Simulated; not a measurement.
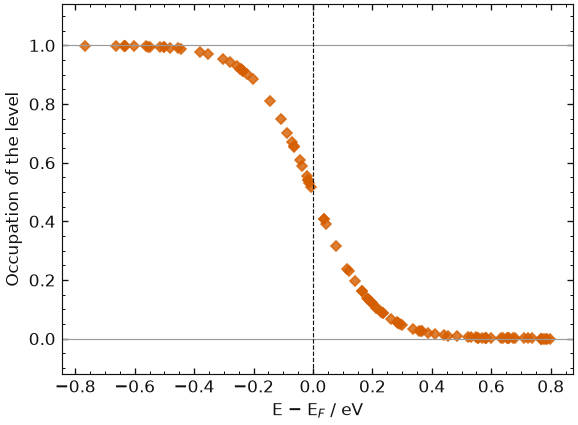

Occupations of the one-electron levels of the k mesh against their energy, from a run on Hf2HgWO6, space group I4/m (No. 87), 10 atoms in the cell, with the program.

Name the smearing function and its width.

Answer. Fermi-Dirac smearing with a width of 0.1 eV. The occupations stay between 0 and 1 and have long exponential tails; the slope at the Fermi level is 1/(4 × width).

Time and hardware: the run behind this took 19 s of wall time on one thread of Intel Xeon Platinum 8488C (Sapphire Rapids). Shared host; development build.
